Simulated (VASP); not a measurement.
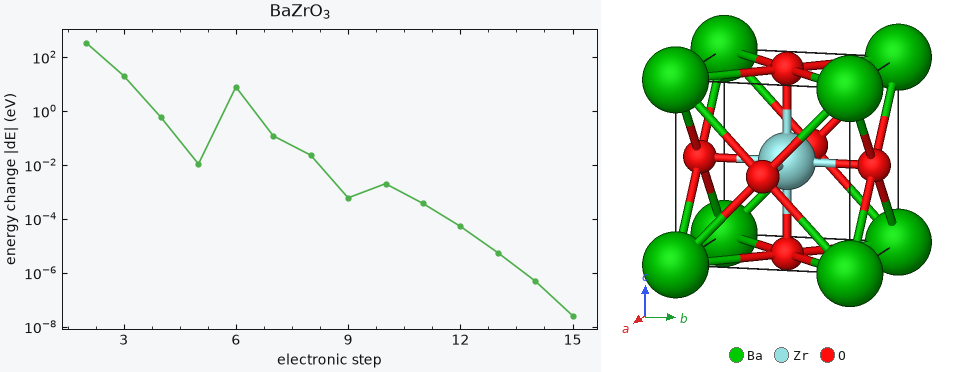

Beside the plot: the structure in its conventional cell.

The plot shows the electronic steps of a calculation: energy change |dE|.

BaZrO3 (5 atoms in the cell), run with VASP.

INCAR
```
ENCUT = 520.000000
SIGMA = 0.020000
EDIFF = 1.00e-07
GGA = PE
PREC = Accurate
IBRION = -1
ISIF = 2
ISMEAR = -1
NBANDS = 28
NSW = 0
LASPH = .TRUE.
LCHARG = .FALSE.
LWAVE = .FALSE.
LREAL = .FALSE.
LDAU = .TRUE.
LDAUTYPE = 2
LDAUL = -1 2 -1
LDAUU = 0 1.0 0
LDAUJ = 0 0 0
LMAXMIX = 4
NELM = 72
```

KPOINTS
```
KPOINTS created by Atomic Simulation Environment
0
Gamma
6 6 6
0 0 0
```

POSCAR
```
Ba Zr O
 1.0000000000000000
     4.2053549142000000    0.0000000000000000    0.0000000000000000
     0.0000000000000000    4.2053549142000000    0.0000000000000000
     0.0000000000000000    0.0000000000000000    4.3735691108000001
 Ba  Zr  O
   1   1   3
Cartesian
  0.0000000000000000  0.0000000000000000  0.0000000000000000
  2.1026774571000000  2.1026774571000000  2.1867845554000001
  2.1026774571000000  2.1026774571000000  0.0000000000000000
  2.1026774571000000  0.0000000000000000  2.1867845554000001
  0.0000000000000000  2.1026774571000000  2.1867845554000001
```

Q: Was self-consistency reached?

A: The run converged; it took 15 steps. The energy change falls unevenly and jumps up by a factor of two or more twice on the way down, most sharply at step 6 (by about 3 orders of magnitude). The jump at step 6 comes where the charge density, held fixed for the first 5 steps, starts to be updated.

Q: Read the energy change at the first and at the last step drawn.

A: It starts near 300 and ends near 3 × 10⁻⁸ eV.

The VASP run behind this (5 atoms in its input) took 70 s of wall time on one MPI rank of Intel Xeon Platinum 8488C. Launch command: `mpirun -np 1 vasp_std`. The host was shared with other jobs.
